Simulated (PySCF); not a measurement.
# C5H7Br: a tour of settings, part 2 of 2

PySCF 2.14.0. Atoms count from 0. Earlier steps stand in the parts before.

## (4) Shielding tensors: B3LYP/aug-cc-pVDZ

What the job is given:

```
{"job": {"kind": "nmr", "xc": "B3LYP", "basis": "aug-cc-pVDZ", "pop": true}, "charge": 0, "multiplicity": 1}
Br     3.595788     0.591612     0.513155
C      1.711456     0.491699     0.336240
C      1.103620    -0.566996    -0.177840
C     -0.352294    -0.705851    -0.341722
C     -1.211546     0.486815    -0.685293
C     -1.304893    -0.119115     0.671794
H      1.214110     1.378100     0.693907
H      1.695527    -1.409453    -0.508460
H     -0.643769    -1.650291    -0.782741
H     -0.721528     1.442042    -0.792119
H     -2.027219     0.336447    -1.375789
H     -0.877928     0.414255     1.506731
H     -2.185714    -0.688777     0.924408
```

With the program's defaults for keys left out, this is: GIAO B3LYP/aug-cc-pVDZ NMR shielding, non-relativistic, gas phase.

What it wrote:

```text
coarse grid: 50536 points
cycle   1  E = -2768.8298553915  dE = -2.286e-01  |g| = 3.537e-01  |ddm| = 1.558e+01
cycle   2  E = -2768.8052928120  dE =  2.456e-02  |g| = 4.663e-01  |ddm| = 2.892e+00
cycle   3  E = -2768.8637531047  dE = -5.846e-02  |g| = 8.620e-02  |ddm| = 1.416e+00
cycle   4  E = -2768.8654360818  dE = -1.683e-03  |g| = 3.917e-02  |ddm| = 3.490e-01
cycle   5  E = -2768.8658074442  dE = -3.714e-04  |g| = 8.711e-03  |ddm| = 1.179e-01
cycle   6  E = -2768.8658281443  dE = -2.070e-05  |g| = 2.199e-03  |ddm| = 3.065e-02
cycle   7  E = -2768.8658291278  dE = -9.835e-07  |g| = 8.415e-04  |ddm| = 8.721e-03
final grid: 106720 points
cycle   8  E = -2768.8658078370  dE =  1.622e-07  |g| = 1.297e-03  |ddm| = 2.529e-02
cycle   9  E = -2768.8658071583  dE =  6.787e-07  |g| = 2.028e-03  |ddm| = 9.056e-03
cycle  10  E = -2768.8658082964  dE = -1.138e-06  |g| = 7.827e-05  |ddm| = 5.389e-03
cycle  11  E = -2768.8658082981  dE = -1.636e-09  |g| = 1.793e-05  |ddm| = 2.580e-04
cycle  12  E = -2768.8658082982  dE = -8.095e-11  |g| = 7.215e-06  |ddm| = 5.755e-05
converged SCF energy = -2768.8658082982

GIAO shielding tensors (ppm)
atom      isotropic    diamagn.    paramagn.     s11        s22        s33       span
  0 Br    2208.492    3112.720    -904.228   1738.021   1952.248   2935.208   1197.187
  1 C       76.524     247.857    -171.333     -8.893     99.171    139.295    148.188
  2 C       52.245     192.378    -140.132    -52.212     63.173    145.774    197.986
  3 C      179.311     183.748      -4.437    141.617    171.227    225.088     83.471
  4 C      177.182     204.815     -27.633    145.457    178.705    207.385     61.927
  5 C      177.067     204.643     -27.575    145.101    178.738    207.363     62.262
  6 H       26.056      42.020     -15.964     20.737     24.212     33.220     12.483
  7 H       24.782      33.045      -8.263     22.192     22.224     29.929      7.737
  8 H       30.698      25.775       4.923     23.780     28.696     39.618     15.838
  9 H       31.410      31.405       0.005     26.296     30.067     37.868     11.572
 10 H       30.976      32.896      -1.920     25.472     26.864     40.590     15.118
 11 H       31.423      31.338       0.085     26.304     30.089     37.877     11.573
 12 H       30.977      32.905      -1.928     25.479     26.867     40.585     15.106
```

Wall time 52 s (1 thread of Intel Xeon at 2.70GHz, shared host); peak memory 0.81 GiB.

In short: δ C2 141.4, C1 117.1, C4 16.5, C3 14.3, H7 7.22, H6 5.94 ppm (means over like atoms).

## (5) Ultraviolet spectrum: PBE0/aug-cc-pVDZ

Settings changed since step 4:

```diff
@@ -1,2 +1,2 @@
-{"job": {"kind": "nmr", "xc": "B3LYP", "basis": "aug-cc-pVDZ", "pop": true}, "charge": 0, "multiplicity": 1}
+{"job": {"kind": "uv", "xc": "PBE0", "basis": "aug-cc-pVDZ", "nstates": 25, "ntriplets": 5, "tda": false, "grid": 4, "scf": {"conv": 1e-11}}, "charge": 0, "multiplicity": 1}
 Br     3.595788     0.591612     0.513155
```

Method: TDDFT PBE0/aug-cc-pVDZ, vertical, gas phase, core orbitals frozen in the response.

What it wrote:

```text
final grid: 283184 points
cycle   1  E = -2768.2777126134  dE = -1.869e-01  |g| = 3.067e-01  |ddm| = 1.249e+01
cycle   2  E = -2768.2665439900  dE =  1.117e-02  |g| = 3.760e-01  |ddm| = 2.179e+00
cycle   3  E = -2768.3037086638  dE = -3.716e-02  |g| = 7.351e-02  |ddm| = 1.042e+00
cycle   4  E = -2768.3049237785  dE = -1.215e-03  |g| = 3.268e-02  |ddm| = 2.681e-01
cycle   5  E = -2768.3051841666  dE = -2.604e-04  |g| = 6.479e-03  |ddm| = 9.908e-02
cycle   6  E = -2768.3051958755  dE = -1.171e-05  |g| = 1.465e-03  |ddm| = 2.423e-02
cycle   7  E = -2768.3051963067  dE = -4.312e-07  |g| = 5.231e-04  |ddm| = 5.433e-03
cycle   8  E = -2768.3051963764  dE = -6.967e-08  |g| = 1.170e-04  |ddm| = 1.605e-03
cycle   9  E = -2768.3051963802  dE = -3.824e-09  |g| = 3.331e-05  |ddm| = 4.428e-04
cycle  10  E = -2768.3051963805  dE = -2.892e-10  |g| = 9.094e-06  |ddm| = 1.160e-04
cycle  11  E = -2768.3051963805  dE = -8.185e-12  |g| = 3.095e-06  |ddm| = 3.608e-05
converged SCF energy = -2768.3051963805

Static polarisability (au): isotropic 82.120, principal 64.059 69.071 113.230

Singlet excitations
state   eV       nm        f      main configurations
  1   5.2635    235.6   0.00223   H->L+1 0.73, H->L+3 0.23
  2   5.7082    217.2   0.32986   H->L 0.97
  3   5.9428    208.6   0.00034   H->L+3 0.59, H->L+2 0.19, H->L+1 0.15
  4   5.9735    207.6   0.00015   H->L+2 0.79, H->L+3 0.12
  5   6.3195    196.2   0.00900   H->L+4 0.90
  6   6.4190    193.2   0.00491   H->L+5 0.97
  7   6.4329    192.7   0.00075   H-1->L 0.99
  8   6.6156    187.4   0.00056   H-1->L+1 0.61, H-1->L+3 0.34
  9   7.0032    177.0   0.00670   H->L+6 0.96
 10   7.1630    173.1   0.01567   H->L+7 0.92
 11   7.1806    172.7   0.00369   H-2->L 0.97
 12   7.3479    168.7   0.00395   H->L+8 0.76, H-3->L 0.16
 13   7.3622    168.4   0.03677   H-1->L+3 0.39, H-1->L+4 0.20, H-1->L+2 0.17
 14   7.4176    167.1   0.00000   H->L+9 0.92
 15   7.4750    165.9   0.05387   H-3->L 0.69, H->L+8 0.14, H-2->L+1 0.11
 16   7.5292    164.7   0.00029   H-3->L+1 0.69, H-3->L+3 0.20
 17   7.5425    164.4   0.00413   H-1->L+2 0.74, H-1->L+1 0.09
 18   7.6062    163.0   0.00797   H-2->L+1 0.82, H-3->L 0.10
 19   7.8132    158.7   0.03498   H->L+10 0.96
 20   7.8447    158.0   0.02194   H-1->L+4 0.66, H-1->L+3 0.14, H-1->L+1 0.14
 21   7.9458    156.0   0.00070   H-2->L+2 0.95
 22   7.9808    155.4   0.00036   H-1->L+5 0.95
 23   8.0219    154.6   0.00131   H->L+11 0.83
 24   8.0948    153.2   0.01574   H->L+12 0.46, H-3->L+3 0.22, H-3->L+1 0.12
 25   8.1291    152.5   0.01506   H-2->L+3 0.84, H-2->L+4 0.11

Triplet excitations (Tamm-Dancoff, eV): 3.7846 4.8228 5.8660 5.9163 5.9279
```

It took 2.6 min on 1 thread of Intel Xeon at 2.70GHz, shared host; peak memory 0.87 GiB.

Key values: HOMO -6.72 eV, LUMO -0.34 eV; lowest singlet 5.26 eV.

## (6) Shielding tensors: LDA/ANO-RCC-VDZP in dimethylsulfoxide

Settings changed since step 5:

```diff
@@ -1,2 +1,2 @@
-{"job": {"kind": "uv", "xc": "PBE0", "basis": "aug-cc-pVDZ", "nstates": 25, "ntriplets": 5, "tda": false, "grid": 4, "scf": {"conv": 1e-11}}, "charge": 0, "multiplicity": 1}
+{"job": {"kind": "nmr", "xc": "LDA", "basis": "ANO-RCC-VDZP", "solvent": "dimethylsulfoxide", "pop": true}, "charge": 0, "multiplicity": 1}
 Br     3.595788     0.591612     0.513155
```

With the program's defaults for keys left out, this is: GIAO LDA/ANO-RCC-VDZP NMR shielding, non-relativistic, IEF-PCM dimethylsulfoxide.

ANO-RCC is contracted for a relativistic Hamiltonian, so without one its core functions misfit and properties at heavier nuclei are off.

What it wrote:

```text
coarse grid: 50536 points
cycle   1  E = -2741.4200924105  dE =  5.897e-01  |g| = 5.618e-01  |ddm| = 5.089e+00
cycle   2  E = -2741.2712104464  dE =  1.489e-01  |g| = 9.025e-01  |ddm| = 1.655e+00
cycle   3  E = -2741.4976059908  dE = -2.264e-01  |g| = 1.503e-01  |ddm| = 1.259e+00
cycle   4  E = -2741.5019623714  dE = -4.356e-03  |g| = 8.674e-02  |ddm| = 2.532e-01
cycle   5  E = -2741.5038965086  dE = -1.934e-03  |g| = 1.317e-02  |ddm| = 9.827e-02
cycle   6  E = -2741.5039383227  dE = -4.181e-05  |g| = 5.070e-03  |ddm| = 1.723e-02
cycle   7  E = -2741.5039438275  dE = -5.505e-06  |g| = 1.462e-03  |ddm| = 5.671e-03
final grid: 106720 points
cycle   8  E = -2741.5040202589  dE =  9.982e-07  |g| = 2.470e-03  |ddm| = 4.235e-03
cycle   9  E = -2741.5040166777  dE =  3.581e-06  |g| = 4.440e-03  |ddm| = 6.919e-03
cycle  10  E = -2741.5040218310  dE = -5.153e-06  |g| = 2.210e-04  |ddm| = 4.529e-03
cycle  11  E = -2741.5040218442  dE = -1.323e-08  |g| = 4.990e-05  |ddm| = 2.849e-04
cycle  12  E = -2741.5040218448  dE = -6.476e-10  |g| = 6.118e-06  |ddm| = 4.835e-05
converged SCF energy = -2741.5040218448

GIAO shielding tensors (ppm)
atom      isotropic    diamagn.    paramagn.     s11        s22        s33       span
  0 Br    2270.202    3222.662    -952.460   1678.302   1890.964   3241.340   1563.038
  1 C       71.864     251.423    -179.559    -13.787    101.729    127.650    141.437
  2 C       37.492     247.122    -209.630    -68.349     39.359    141.467    209.816
  3 C      174.255     244.983     -70.729    132.919    168.161    221.685     88.767
  4 C      171.662     247.019     -75.356    135.717    175.219    204.050     68.332
  5 C      171.515     247.010     -75.496    135.303    175.230    204.010     68.707
  6 H       25.257      33.230      -7.974     19.383     24.690     31.697     12.314
  7 H       23.857      29.221      -5.364     21.509     21.521     28.540      7.031
  8 H       29.627      30.126      -0.498     22.663     27.222     38.996     16.333
  9 H       30.650      32.796      -2.146     25.644     28.863     37.443     11.800
 10 H       30.108      29.548       0.559     24.516     25.754     40.054     15.539
 11 H       30.666      32.808      -2.141     25.655     28.890     37.452     11.797
 12 H       30.108      29.564       0.544     24.522     25.755     40.046     15.524
```

Run time: 29 s. Hardware: 1 thread of Intel Xeon at 2.70GHz, shared host; peak memory 0.72 GiB.

Key values: σ C2 37.5, C1 71.9, C4 171.6, C3 174.3, H7 23.86, H6 25.26 ppm (means over like atoms).

## (7) Run by run: NMR shifts

Isotropic shieldings (ppm) of some atoms, chosen among heavy atoms and hydrogens apart, means over like atoms, with basis size and wall time:

```tsv
run	C2	C1	C4	C3	H7	H8	Br0	functions	time
PBE0/pcSseg-1	35.5	64.8	169.8	173.7	24.68	30.53	2124	161	56 s
B3LYP/aug-cc-pVDZ	52.2	76.5	177.1	179.3	24.78	30.70	2208	214	52 s
LDA/ANO-RCC-VDZP in dimethylsulfoxide	37.5	71.9	171.6	174.3	23.86	29.63	2270	132	29 s
```

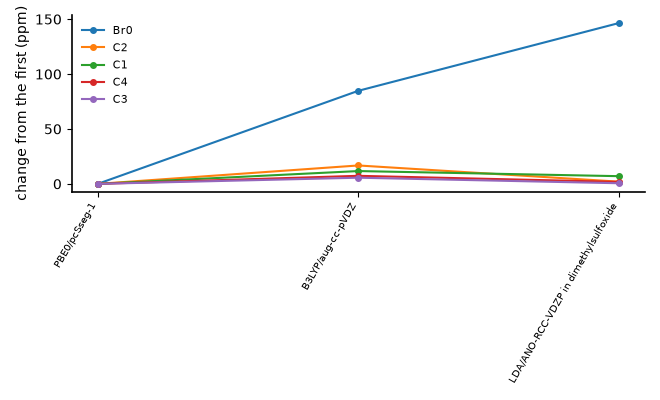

How five of the tabulated atoms move from run to run.

## (8) Run by run: electronic excitations

Excitations and ground-state properties, with basis size and wall time:

```tsv
run	lowest singlet (eV)	brightest (eV)	f	gap (eV)	α (Å³)	μ (D)	functions	time
PBE0/def2-SVPD	5.34	5.80	0.351	6.45	12.05	2.39	197	59 s
PBE0/aug-cc-pVDZ	5.26	5.71	0.330	6.38	12.17	2.42	214	2.6 min
```

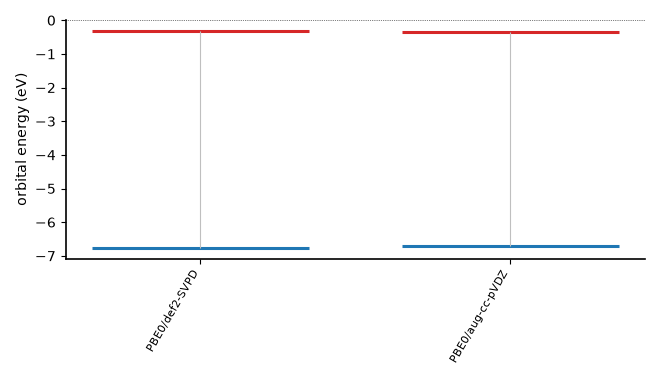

HOMO (blue) and LUMO (red) run by run.

## (9) Outcome

What follows sums up all 2 parts.

| quantity | value |
| --- | --- |
| 13C shifts against TMS (PBE0/pcSseg-1, means over atoms taken as alike) | 151.5, 122.1, 17.1, 13.2 ppm |
| 1H shifts against TMS (PBE0/pcSseg-1, means over atoms taken as alike) | 7.03, 5.55, 1.18, 0.99, 0.52 ppm |
| 79Br shifts against HBr (PBE0/pcSseg-1) | 498 ppm |
| surface potential, least and greatest | -0.68 V and 1.08 V |
| lowest singlet (PBE0/def2-SVPD) | 5.34 eV (232 nm), f = 0.001 |
| brightest single state of those computed | state 2, 5.80 eV, f = 0.351 |
| lowest triplet | 3.79 eV |
| range of the shielding of Br0 | 2124 to 2270 ppm |
| range of the lowest singlet | 5.26 to 5.34 eV |

What this shows: Single values in the summary come from the first run of each kind that ended normally (PBE0/pcSseg-1; PBE0/def2-SVPD), which need not be the best level. C1 stands next to heavy halogen, whose spin-orbit shielding this run leaves out, so the computed shift lies too far downfield, most of all for carbon beside Br or I. At PBE0/pcSseg-1: Shielding is most anisotropic at Br0 (span 1305 ppm, paramagnetic term -997 ppm). The first singlet state (HOMO→LUMO+1 0.97) lies at 5.34 eV and is weak; of the 6 states computed, the strongest absorption comes from state 2 at 5.80 eV. The lowest triplet lies 1.56 eV below the lowest singlet (triplets in Tamm-Dancoff, singlets in full TDDFT). In ppm, Br0 moves most: its shielding spreads over 146 ppm, from 2124 (PBE0/pcSseg-1) to 2270 (LDA/ANO-RCC-VDZP in dimethylsulfoxide). The lowest singlet runs from 5.26 eV (PBE0/aug-cc-pVDZ) to 5.34 eV (PBE0/def2-SVPD), while the orbital gap spans 6.38 to 6.45 eV. The lowest state need not be the same one in every run. The runs solved for a few states only, so the brightest column depends on that window. Spin-orbit coupling is left out, which matters for shieldings and couplings at and beside the heavy atoms.
